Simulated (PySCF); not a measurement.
# Run report: SiHCl₂OF, excited-state calculation

SiHCl₂OF, computed with CASSCF/DZP, RHF (PySCF 2.14.0).

The run did not end well. The geometry comes from this level: PBE0-D4/def2-TZVP.

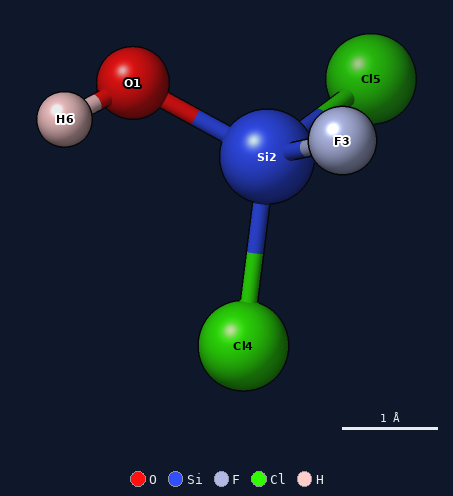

Fig. 1: The structure (ball-and-stick view, seen at a tilt; atoms are numbered from 1 in the order of the input). Bond lengths as drawn: Cl–Si 2.01 to 2.03 Å, F–Si 1.58 Å, H–O 0.96 Å and O–Si 1.61 Å.

### Input (job.py)
```python
# O[Si](F)(Cl)Cl
import numpy
from pyscf import gto, scf, mcscf

molecule = gto.Mole()
molecule.atom = '''
O
Si 1 1.612238
F 2 1.578788 1 111.13577
Cl 2 2.026229 3 106.64996 1 -121.91005
Cl 2 2.011415 3 108.32532 1 118.18838
H 1 0.959052 2 118.90033 3 -75.4793
'''
molecule.charge = 0
molecule.verbose = 3
molecule.basis = 'dzp'
molecule.spin = 0
molecule.symmetry = True
molecule.max_memory = 1860
molecule.build()

mf = scf.RHF(molecule)
mf = mf.density_fit(auxbasis='aug-cc-pvtz-jkfit')
mf.kernel()

cas = mcscf.CASSCF(mf, 10, 10)
cas.fix_spin_(ss=0.0)
cas = cas.state_average_([1 / 4] * 4)
cas.kernel()
states = list(cas.e_states)
energy = states[0]
print('E(%s) = %.9f' % ('CASSCF', energy))

roots = (numpy.array(states[1:]) - states[0]) * 27.211386
print('state  energy (Eh)  excitation (eV)')
for i, e in enumerate(states):
    print('%3d %16.8f %9.4f' % (i, e, (e - states[0]) * 27.211386))
```

Launch command:
```bash
OMP_NUM_THREADS=1 python job.py
```

### The program's output
```
converged SCF energy = -1383.08366461461
CASSCF energy = -1382.85121097010
CASCI E = -1382.85121097010  E(CI) = -18.4471347332928  S^2 = 0.0000000
CASCI state-averaged energy = -1382.8512109701
CASCI energy for each state
  State 0 weight 0.25  E = -1383.12842294116 S^2 = 0.0000000
  State 1 weight 0.25  E = -1382.76802919977 S^2 = 0.0000000
  State 2 weight 0.25  E = -1382.76405837097 S^2 = 0.0000000
  State 3 weight 0.25  E = -1382.74433336852 S^2 = 0.0000000
E(CASSCF) = -1383.128422941
state  energy (Eh)  excitation (eV)
  0   -1383.12842294    0.0000
  1   -1382.76802920    9.8068
  2   -1382.76405837    9.9149
  3   -1382.74433337   10.4516
```

### Outcome

- outcome: not converged
- total energy: −1383.128423 hartree
- SCF energy: −1383.083665 hartree
- CASSCF energy: −1383.128423 hartree
- correlation energy: −0.044758 hartree
- basis functions: 107
- HOMO of the SCF reference: −13.01 eV
- LUMO of the SCF reference: 3.82 eV
- hardware: 1 thread of Intel Xeon @ 2.50GHz (Skylake/Cascade Lake), 189 GiB of memory available, shared host
- wall time: 9.7 min
- peak memory: 0.3 GiB

The run did not converge. Its last values are not results.
